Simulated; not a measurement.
**C$_{2}$H$_{6}$O$_{4}$: nudged elastic band**

- system: C$_{2}$H$_{6}$O$_{4}$
- method: RKS PBE0-D4/def2-SVP

One setting was made poor on purpose. It belongs to a series of runs on one base structure; here: band between the two ends. Figures and captions count atoms from 1; the log counts them from 0 in places.

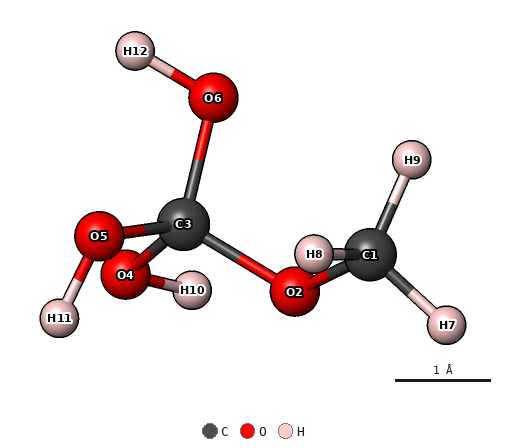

**Figure 1.** The input geometry (ball-and-stick view, seen at a tilt; atoms are numbered from 1 in the order of the input). Bond lengths as drawn: C–H 1.10 Å, C–O 1.38 to 1.41 Å and H–O 0.96 to 0.97 Å.

Input:
```yaml
crystal:
  periodic: [false, false, false]
  atoms:
    - { symbol: C, position_ang: [-0.296029, -0.918991, 1.348217] }
    - { symbol: O, position_ang: [0.585193, -0.650368, 0.284032] }
    - { symbol: C, position_ang: [0.211335, 0.37237, -0.563708] }
    - { symbol: O, position_ang: [1.204559, 0.471937, -1.514818] }
    - { symbol: O, position_ang: [-0.975326, 0.137187, -1.22821] }
    - { symbol: O, position_ang: [0.049325, 1.514827, 0.185642] }
    - { symbol: H, position_ang: [0.060687, -1.838429, 1.830519] }
    - { symbol: H, position_ang: [-1.322271, -1.077096, 0.978231] }
    - { symbol: H, position_ang: [-0.303683, -0.097942, 2.081968] }
    - { symbol: H, position_ang: [2.043003, 0.356014, -1.051141] }
    - { symbol: H, position_ang: [-0.776413, -0.480736, -1.942265] }
    - { symbol: H, position_ang: [-0.403182, 2.156027, -0.374567] }
basis:
  gaussian: { orbitals: def2-SVP }
hamiltonian:
  xc: pbe0
  dispersion: d4
neb:
  order_check: false
  images: 7
  f_tol: 0.05
  max_iterations: 54
  initial_path: linear
  final_atoms:
    - { symbol: C, position_ang: [-0.84287845, -0.50538156, 1.67886984] }
    - { symbol: O, position_ang: [-0.2844991, -1.19938535, 0.58493444] }
    - { symbol: C, position_ang: [0.49483287, 0.80971357, -1.77605176] }
    - { symbol: O, position_ang: [1.39388659, 0.46637907, -0.80328431] }
    - { symbol: O, position_ang: [-0.64106961, 0.17639383, -1.62665414] }
    - { symbol: O, position_ang: [0.7555429, 1.60026895, -2.63433236] }
    - { symbol: H, position_ang: [0.65255903, -0.96490997, 0.51906207] }
    - { symbol: H, position_ang: [-1.9199973, -0.72036386, 1.69609215] }
    - { symbol: H, position_ang: [-0.41184093, -0.84343706, 2.63653832] }
    - { symbol: H, position_ang: [2.19689745, 0.96945066, -0.99749197] }
    - { symbol: H, position_ang: [-0.60873273, -0.43147361, -0.83773934] }
    - { symbol: H, position_ang: [-0.70750273, 0.58754534, 1.59395704] }
```

Hardware: 2 threads of Arm Neoverse N1, 16 GiB of memory available, shared host.

Run as:
```bash
dft run input.yaml --threads 2 --pin off --max-ram 3072MiB --backend cpu --events-out ev --progress --plain --runs-dir out
```

Output:
```
Engine: dft, aarch64-unknown-linux-gnu
Functional definition: PBE0
  parameter a = 0.25
  parameter kappa = 0.804
  parameter beta = 0.06672455060314922
  exchange = (1 - a)*pbe_x(kappa = kappa, mu = beta*pi^2/3) + a*exact_x
  correlation = pbe_c(beta = beta)
1232 factors; integrals over basis functions are off by at most 2.8e-4 eV
mean field evaluation 1: about -10333.4235 eV, gradient 6.7e1 eV
mean field evaluation 2: about -10330.2526 eV, gradient 8.1e1 eV
mean field evaluation 4: about -10341.2186 eV, gradient 1.6e0 eV
mean field evaluation 8: about -10341.2749 eV, gradient 1.1e-1 eV
mean field evaluation 16: about -10341.2749 eV, gradient 2.1e-5 eV
mean field -10341.27493981 eV, -380.0348444703 hartree, gradient 2.1e-5 eV, S^2 0.000000; 0 other end points of the search recorded, 0 dependent functions left out
the calculation of the forces begins
reference -10341.27496300 eV, -380.0348453224 hartree; 25, 25 occupied and 89, 89 virtual orbitals, 1232 factors
1222 factors; integrals over basis functions are off by at most 1.2e-3 eV
mean field evaluation 32: about -10341.7071 eV, gradient 3.3e-5 eV
mean field -10341.70708353 eV, -380.0507254589 hartree, gradient 3.3e-5 eV, S^2 0.000000; 0 other end points of the search recorded, 0 dependent functions left out
[... from here on the field's lines of each further geometry are left out, up to the last ...]
NEB iter   1: max|band force component| = 7.322e1 eV/Å  barrier→ = 40.1402 eV  barrier← = 40.5467 eV  Δτ_max = 0.2000 Å  (253 SCF iters)
NEB iter   2: max|band force component| = 1.893e1 eV/Å  barrier→ = 14.6401 eV  barrier← = 15.0466 eV  Δτ_max = 0.2000 Å  (262 SCF iters)
NEB iter   3: max|band force component| = 1.247e1 eV/Å  barrier→ = 9.8219 eV  barrier← = 10.2284 eV  Δτ_max = 0.2000 Å  (237 SCF iters)
NEB iter   4: max|band force component| = 6.951e0 eV/Å  barrier→ = 6.6182 eV  barrier← = 7.0247 eV  Δτ_max = 0.2000 Å  (237 SCF iters)
NEB iter   5: max|band force component| = 5.203e0 eV/Å  barrier→ = 5.2389 eV  barrier← = 5.6454 eV  Δτ_max = 0.2000 Å  (224 SCF iters)
NEB iter   6: max|band force component| = 4.320e0 eV/Å  barrier→ = 4.6263 eV  barrier← = 5.0328 eV  Δτ_max = 0.2000 Å  (213 SCF iters)
NEB iter   7: max|band force component| = 4.353e0 eV/Å  barrier→ = 3.9091 eV  barrier← = 4.3156 eV  Δτ_max = 0.1026 Å  (226 SCF iters)
NEB iter   8: max|band force component| = 1.833e0 eV/Å  barrier→ = 3.5439 eV  barrier← = 3.9504 eV  Δτ_max = 0.1992 Å  (212 SCF iters)
NEB iter   9: max|band force component| = 1.282e0 eV/Å  barrier→ = 3.2554 eV  barrier← = 3.6619 eV  Δτ_max = 0.1992 Å  (213 SCF iters)
NEB iter  10: max|band force component| = 6.064e-1 eV/Å  barrier→ = 3.5114 eV  barrier← = 3.9180 eV  Δτ_max = 0.1428 Å  (207 SCF iters)
NEB iter  11: max|band force component| = 6.929e-1 eV/Å  barrier→ = 3.4847 eV  barrier← = 3.8912 eV  Δτ_max = 0.0709 Å  (211 SCF iters)
NEB iter  12: max|band force component| = 7.131e-1 eV/Å  barrier→ = 3.2608 eV  barrier← = 3.6673 eV  Δτ_max = 0.0711 Å  (206 SCF iters)
NEB iter  13: max|band force component| = 2.410e0 eV/Å  barrier→ = 3.2468 eV  barrier← = 3.6533 eV  CI = image 3  Δτ_max = 0.1413 Å  (208 SCF iters)
NEB iter  14: max|band force component| = 2.144e0 eV/Å  barrier→ = 2.9192 eV  barrier← = 3.3257 eV  CI = image 3  Δτ_max = 0.2000 Å  (208 SCF iters)
NEB iter  15: max|band force component| = 3.115e0 eV/Å  barrier→ = 2.8323 eV  barrier← = 3.2388 eV  CI = image 3  Δτ_max = 0.2000 Å  (214 SCF iters)
NEB iter  16: max|band force component| = 3.489e0 eV/Å  barrier→ = 3.0774 eV  barrier← = 3.4839 eV  CI = image 3  Δτ_max = 0.2000 Å  (212 SCF iters)
NEB iter  17: max|band force component| = 3.054e0 eV/Å  barrier→ = 3.7210 eV  barrier← = 4.1275 eV  CI = image 3  Δτ_max = 0.2000 Å  (209 SCF iters)
NEB iter  18: max|band force component| = 2.184e0 eV/Å  barrier→ = 4.5203 eV  barrier← = 4.9268 eV  CI = image 3  Δτ_max = 0.0987 Å  (208 SCF iters)
NEB iter  19: max|band force component| = 1.308e0 eV/Å  barrier→ = 4.3368 eV  barrier← = 4.7433 eV  CI = image 3  Δτ_max = 0.0762 Å  (207 SCF iters)
NEB iter  20: max|band force component| = 2.786e-1 eV/Å  barrier→ = 4.2660 eV  barrier← = 4.6725 eV  CI = image 3  Δτ_max = 0.1174 Å  (212 SCF iters)
NEB iter  21: max|band force component| = 2.982e-1 eV/Å  barrier→ = 4.2456 eV  barrier← = 4.6522 eV  CI = image 3  Δτ_max = 0.0599 Å  (204 SCF iters)
NEB iter  22: max|band force component| = 2.290e-1 eV/Å  barrier→ = 4.2329 eV  barrier← = 4.6394 eV  CI = image 3  Δτ_max = 0.0600 Å  (212 SCF iters)
NEB iter  23: max|band force component| = 1.662e-1 eV/Å  barrier→ = 4.2249 eV  barrier← = 4.6314 eV  CI = image 3  Δτ_max = 0.0598 Å  (209 SCF iters)
NEB iter  24: max|band force component| = 1.712e-1 eV/Å  barrier→ = 4.2199 eV  barrier← = 4.6264 eV  CI = image 3  Δτ_max = 0.0300 Å  (209 SCF iters)
NEB iter  25: max|band force component| = 9.350e-2 eV/Å  barrier→ = 4.2173 eV  barrier← = 4.6238 eV  CI = image 3  Δτ_max = 0.0300 Å  (204 SCF iters)
NEB iter  26: max|band force component| = 2.442e-1 eV/Å  barrier→ = 4.2163 eV  barrier← = 4.6228 eV  CI = image 3  Δτ_max = 0.0150 Å  (212 SCF iters)
NEB iter  27: max|band force component| = 1.007e-1 eV/Å  barrier→ = 4.2159 eV  barrier← = 4.6224 eV  CI = image 3  Δτ_max = 0.0150 Å  (213 SCF iters)
NEB iter  28: max|band force component| = 2.094e-1 eV/Å  barrier→ = 4.2157 eV  barrier← = 4.6222 eV  CI = image 3  Δτ_max = 0.0075 Å  (201 SCF iters)
the calculation of the forces begins
reference -10341.63247521 eV, -380.0479836536 hartree; 25, 25 occupied and 89, 89 virtual orbitals, 1223 factors
1232 factors; integrals over basis functions are off by at most 1.0e-3 eV
mean field evaluation 1664: about -10337.0595 eV, gradient 6.4e-3 eV
mean field -10337.05954868 eV, -379.8799317034 hartree, gradient 2.1e-5 eV, S^2 0.000000; 1 other end points of the search recorded, 0 dependent functions left out
the calculation of the forces begins
reference -10337.05957109 eV, -379.8799325269 hartree; 25, 25 occupied and 89, 89 virtual orbitals, 1232 factors
NEB iter  29: max|band force component| = 3.842e-2 eV/Å  barrier→ = 4.2156 eV  barrier← = 4.6221 eV  CI = image 3  Δτ_max = 0.0000 Å  (367 SCF iters)
```

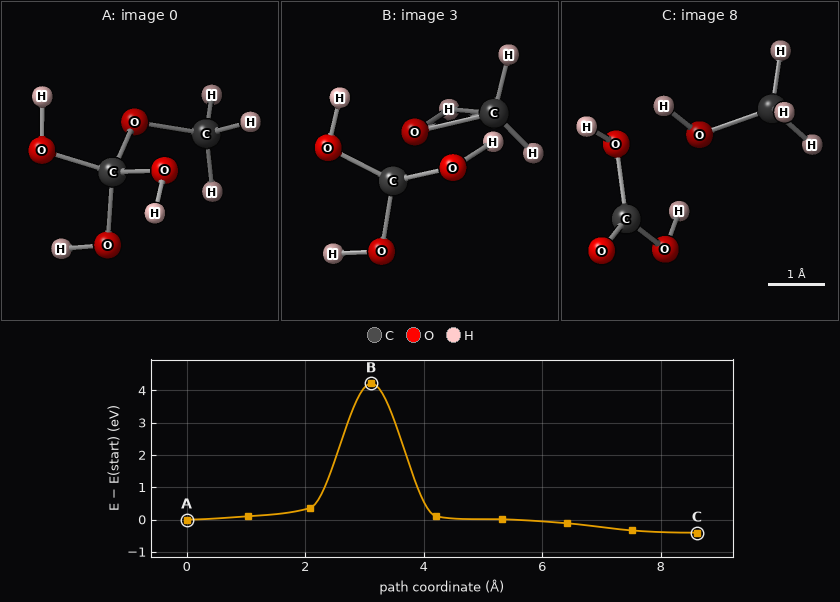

**Figure 2.** Images of the last band (counted from 0; ball-and-stick, seen at a tilt) above the energy along the path; the line is a cubic interpolation that uses the forces. The highest image is number 3, 4.216 eV above the start and 4.622 eV above the end (the climbing image); the end lies 0.407 eV below the start. The path is 8.61 Å long. The band converged in 29 iterations.

```
Total energy: -10337.23443868 eV, -379.8863587922 hartree
Atom 0 at    -0.712765    -0.132315     1.389289 Å, force     0.006483    -0.001295    -0.007643 eV/Å
Atom 1 at     0.066980    -0.821259     0.368100 Å, force     0.008255     0.004888    -0.009455 eV/Å
Atom 2 at     0.344472     0.330992    -0.947955 Å, force     0.000656    -0.000329     0.007374 eV/Å
Atom 3 at     1.654173     0.124742    -1.209640 Å, force     0.000076     0.000627    -0.000896 eV/Å
Atom 4 at    -0.424366    -0.120570    -1.948311 Å, force    -0.001487     0.000979    -0.001975 eV/Å
Atom 5 at    -0.029561     1.399187    -0.361066 Å, force     0.003071     0.005726    -0.012257 eV/Å
Atom 6 at    -0.454858    -1.375592     1.285602 Å, force    -0.009055     0.005377     0.008518 eV/Å
Atom 7 at    -1.804669    -0.222523     1.333010 Å, force    -0.001099    -0.000693     0.000376 eV/Å
Atom 8 at    -0.190848     0.140875     2.312573 Å, force    -0.000798     0.000310     0.000621 eV/Å
Atom 9 at     2.159070     0.482976    -0.469962 Å, force     0.000817    -0.001720     0.000048 eV/Å
Atom 10 at     0.006100    -0.895976    -2.328865 Å, force    -0.000416    -0.000685     0.000872 eV/Å
Atom 11 at    -0.536529     1.034263     0.611126 Å, force    -0.006504    -0.013185     0.014416 eV/Å
Dipole moment:     0.148810    -0.347204     0.337786 e Å
this run last wrote the band of iteration 29 to [file]
```

The last band as extended XYZ (Å, eV, eV/Å):
```
12
Properties=species:S:1:pos:R:3:forces:R:3 image=0 energy=-10341.45000
C    -0.2960   -0.9190    1.3482    0.0088   0.0070   0.0092
O     0.5852   -0.6504    0.2840    0.0058  -0.0062  -0.0079
C     0.2113    0.3724   -0.5637   -0.0016  -0.0111  -0.0197
O     1.2046    0.4719   -1.5148   -0.0039   0.0029   0.0010
O    -0.9753    0.1372   -1.2282    0.0036   0.0034  -0.0043
O     0.0493    1.5148    0.1856   -0.0002  -0.0010   0.0141
H     0.0607   -1.8384    1.8305   -0.0046   0.0018  -0.0006
H    -1.3223   -1.0771    0.9782   -0.0031  -0.0037   0.0046
H    -0.3037   -0.0979    2.0820   -0.0074   0.0025   0.0032
H     2.0430    0.3560   -1.0511    0.0011  -0.0026  -0.0033
H    -0.7764   -0.4807   -1.9423    0.0061   0.0050   0.0041
H    -0.4032    2.1560   -0.3746   -0.0044   0.0020  -0.0004
12
Properties=species:S:1:pos:R:3:forces:R:3 image=1 energy=-10341.34727
C    -0.3473   -0.7537    1.3499    0.0052  -0.0156  -0.0020
O     0.5102   -0.7127    0.2383    0.0249   0.0022   0.0096
C     0.2865    0.3353   -0.6559    0.0089   0.0058   0.0190
O     1.3916    0.3854   -1.4611   -0.0020   0.0065   0.0005
O    -0.8273    0.1210   -1.4388   -0.0073   0.0128   0.0361
O     0.0897    1.5179    0.0226    0.0159   0.0022   0.0264
H    -0.2605   -1.7558    1.7901    0.0192  -0.0123   0.0057
H    -1.4009   -0.5937    1.0605    0.0052  -0.0371  -0.0289
H    -0.0673   -0.0006    2.1046   -0.0266   0.0003  -0.0020
H     2.1589    0.2618   -0.8898    0.0079  -0.0333  -0.0123
H    -0.6121   -0.6008   -2.0426   -0.0238   0.0121   0.0298
H    -0.8442    1.7408   -0.0438   -0.0275   0.0563  -0.0819
12
Properties=species:S:1:pos:R:3:forces:R:3 image=2 energy=-10341.09614
C    -0.4902   -0.5724    1.3636    0.0657  -0.2515  -0.0500
O     0.2999   -0.7308    0.2212    0.1288   0.0598  -0.0754
C     0.2847    0.2601   -0.7850    0.0114  -0.0566   0.1134
O     1.5219    0.2583   -1.3646   -0.0162   0.0653  -0.0183
O    -0.6392   -0.0406   -1.7532   -0.0347   0.0257   0.0970
O     0.0107    1.4916   -0.2474    0.0396   0.0549   0.0450
H    -0.5489   -1.5764    1.7915   -0.1256  -0.1069   0.3148
H    -1.5348   -0.2508    1.1700    0.0979   0.0024  -0.1876
H    -0.0348    0.0986    2.1194   -0.0198   0.0054  -0.1269
H     2.1616    0.4306   -0.6637    0.0298  -0.0454  -0.0182
H    -0.2868   -0.7938   -2.2452   -0.0659   0.0302   0.0596
H    -0.6671    1.3703    0.4275   -0.1110   0.2168  -0.1534
12
Properties=species:S:1:pos:R:3:forces:R:3 image=3 energy=-10337.23442
C    -0.7128   -0.1323    1.3893    0.0065  -0.0013  -0.0076
O     0.0670   -0.8213    0.3681    0.0083   0.0049  -0.0095
C     0.3445    0.3310   -0.9480    0.0007  -0.0003   0.0074
O     1.6542    0.1247   -1.2096    0.0001   0.0006  -0.0009
O    -0.4244   -0.1206   -1.9483   -0.0015   0.0010  -0.0020
O    -0.0296    1.3992   -0.3611    0.0031   0.0057  -0.0123
H    -0.4549   -1.3756    1.2856   -0.0091   0.0054   0.0085
H    -1.8047   -0.2225    1.3330   -0.0011  -0.0007   0.0004
H    -0.1908    0.1409    2.3126   -0.0008   0.0003   0.0006
H     2.1591    0.4830   -0.4700    0.0008  -0.0017   0.0000
H     0.0061   -0.8960   -2.3289   -0.0004  -0.0007   0.0009
H    -0.5365    1.0343    0.6111   -0.0065  -0.0132   0.0144
12
Properties=species:S:1:pos:R:3:forces:R:3 image=4 energy=-10341.35236
C    -0.8973    0.0022    1.4402   -0.0493   0.0799   0.0509
O    -0.1208   -0.9077    0.7026   -0.0776  -0.0379   0.1636
C     0.5456    0.6063   -1.2608    0.0626   0.1194  -0.1612
O     1.7617    0.0511   -1.1747    0.0211  -0.0497  -0.0391
O    -0.2329   -0.0523   -2.1076    0.0340   0.0108  -0.0603
O     0.2122    1.6082   -0.6953    0.1098   0.0947  -0.1722
H    -0.3071   -1.7798    1.0561    0.1064  -0.1770  -0.0784
H    -1.9705   -0.2579    1.4234   -0.0409  -0.0009   0.1007
H    -0.5505    0.0834    2.4863   -0.1014  -0.0011   0.0876
H     2.2116    0.4908   -0.4407    0.0091  -0.0023  -0.0540
H     0.2026   -0.8786   -2.3496    0.0206  -0.0172  -0.0048
H    -0.7774    0.9790    0.9541   -0.0945  -0.0188   0.1671
12
Properties=species:S:1:pos:R:3:forces:R:3 image=5 energy=-10341.43984
C    -1.0818   -0.1780    1.3352   -0.0101  -0.0069  -0.0035
O    -0.2718   -1.0950    0.6423   -0.0090  -0.0113   0.0006
C     0.7480    0.8189   -1.2736    0.0027   0.0066  -0.0163
O     1.8810    0.1150   -1.1295    0.0075  -0.0006   0.0026
O    -0.1802    0.1167   -1.9056    0.0034   0.0099   0.0128
O     0.5976    1.9465   -0.8993    0.0197   0.0213  -0.0100
H    -0.2325   -1.9103    1.1500    0.0058  -0.0045   0.0086
H    -2.1437   -0.4857    1.3692   -0.0063  -0.0093   0.0038
H    -0.7373   -0.0085    2.3725   -0.0028  -0.0006  -0.0054
H     2.4785    0.6627   -0.6035    0.0165   0.0037  -0.0156
H     0.0447   -0.8205   -1.8293   -0.0191   0.0010   0.0317
H    -1.0253    0.7832    0.8054   -0.0084  -0.0094  -0.0094
12
Properties=species:S:1:pos:R:3:forces:R:3 image=6 energy=-10341.56386
C    -1.1730   -0.3346    1.2147   -0.0089  -0.0083  -0.0135
O    -0.4958   -1.3000    0.4377   -0.0335  -0.0287  -0.0248
C     0.8449    0.9440   -1.2928    0.0150  -0.0089  -0.0122
O     1.8493    0.1952   -0.7925   -0.0021  -0.0014   0.0536
O    -0.1498    0.1916   -1.7223   -0.0074   0.0064   0.0289
O     0.8686    2.1404   -1.3378    0.0605   0.0509  -0.1012
H     0.0211   -1.8737    1.0078    0.0122  -0.0050  -0.0312
H    -2.2538   -0.5513    1.2575   -0.0003  -0.0214   0.0368
H    -0.7868   -0.2810    2.2454    0.0090  -0.0217  -0.0170
H     2.5270    0.8178   -0.4983    0.0088   0.0229  -0.0037
H    -0.1254   -0.6625   -1.2427   -0.0394   0.0250   0.1059
H    -1.0490    0.6591    0.7574   -0.0139  -0.0098  -0.0216
12
Properties=species:S:1:pos:R:3:forces:R:3 image=7 energy=-10341.78690
C    -1.2253   -0.4594    1.2035   -0.0024  -0.0069  -0.0004
O    -0.5381   -1.3763    0.3759   -0.0079  -0.0169   0.0061
C     0.9018    0.9505   -1.3245    0.0124   0.0037  -0.0008
O     1.6716    0.2642   -0.4358   -0.0366  -0.0015   0.0438
O    -0.1705    0.2723   -1.6590   -0.0141   0.0064   0.0052
O     1.1948    2.0379   -1.7282    0.0439  -0.0277  -0.0709
H     0.3825   -1.4134    0.6618    0.0565   0.0760  -0.0532
H    -2.3020   -0.6414    1.0857   -0.0050  -0.0068  -0.0075
H    -0.9674   -0.5922    2.2664   -0.0177  -0.0375   0.0069
H     2.4380    0.8290   -0.2651   -0.0073  -0.0055   0.0165
H    -0.2853   -0.5148   -1.0665   -0.0327   0.0218   0.0283
H    -1.0227    0.5884    0.9198    0.0109  -0.0050   0.0259
12
Properties=species:S:1:pos:R:3:forces:R:3 image=8 energy=-10341.85651
C    -1.3309   -0.6087    1.2788    0.0042  -0.0013  -0.0071
O    -0.4851   -1.2289    0.3353   -0.0012   0.0100   0.0142
C     1.0414    0.9432   -1.4451   -0.0099   0.0136   0.0165
O     1.5879    0.4536   -0.2901    0.0089   0.0054  -0.0143
O    -0.1042    0.3706   -1.7160    0.0127  -0.0049  -0.0009
O     1.5767    1.7941   -2.0925   -0.0040  -0.0167   0.0028
H     0.4337   -1.0480    0.5815   -0.0012  -0.0029  -0.0022
H    -2.3673   -0.7568    0.9463    0.0013   0.0009   0.0005
H    -1.2248   -1.0625    2.2788    0.0008   0.0016  -0.0047
H     2.4266    0.9218   -0.1764   -0.0063  -0.0041   0.0010
H    -0.3338   -0.3104   -1.0257   -0.0041   0.0059  -0.0066
H    -1.1429    0.4768    1.3590   -0.0014  -0.0076   0.0007
```

Key numbers:

- outcome: converged
- highest image above the start: 4.216 eV
- highest image above the end: 4.622 eV
- wall time: 18 min (CPU time 34 min)
- peak memory: 0.28 GiB

Remarks:

A deliberately poor setting: straight start. Whether the highest image is a saddle point, and of what order, was not checked.
